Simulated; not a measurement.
# Vibrational spectrum of crystalline MgTl

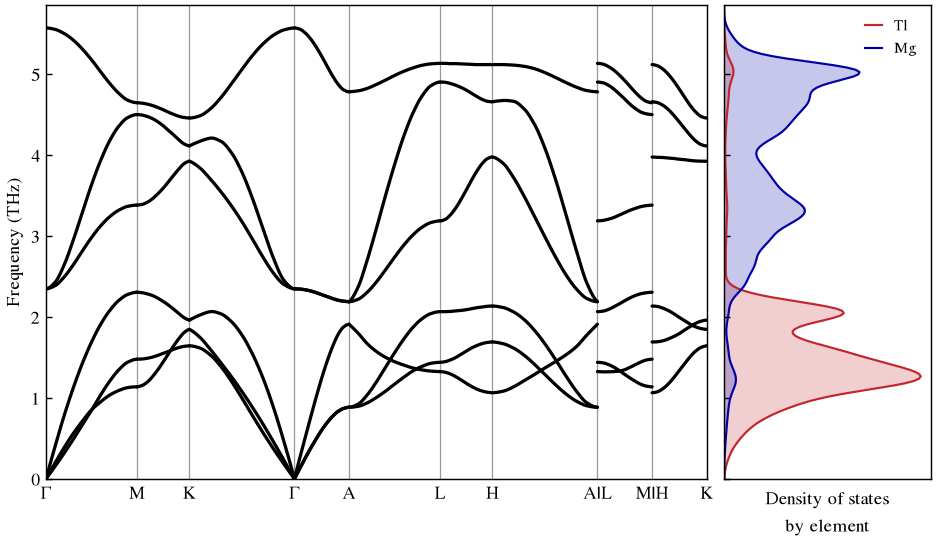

MgTl (space group P6̄m2, No. 187), a = 3.466 Å and c = 4.992 Å. Frequencies computed with PBE from force constants that density-functional perturbation theory gave on 3 × 3 × 2 wavevectors, at the computed lattice constants. The density of states beside it is slightly smoothed.

Six branches are drawn, three for each of the two atoms of the primitive cell. The highest frequency on these lines is 5.57 THz, at Γ. In the lowest 30 % of the frequency range Tl has 95 % of the density of states, in the highest quarter Mg has 95 %. The density of states peaks near 1.26 THz; half of all modes lie below 2.31 THz. Along Γ–A, for example, the two lowest branches coincide: they are the transverse acoustic pair, which reaches 0.88 THz at A. Next to Γ, towards M, the slopes of the three acoustic branches are 0.9, 1.2 and 2.4 km/s; these are the speeds of sound in that direction.

This is a hypothetical crystal: its structure was drawn up for calculations, not measured.

The run (DFPT phonons and electron-phonon coupling, PBE, MgTl, 2 atoms, k-mesh 9×9×6, cutoff 420 eV, q-mesh 3×3×2, dense mesh 18×18×8) took 3.8 min on 4 threads of Intel Xeon Platinum 8375C at 2.90GHz (Ice Lake), shared host.
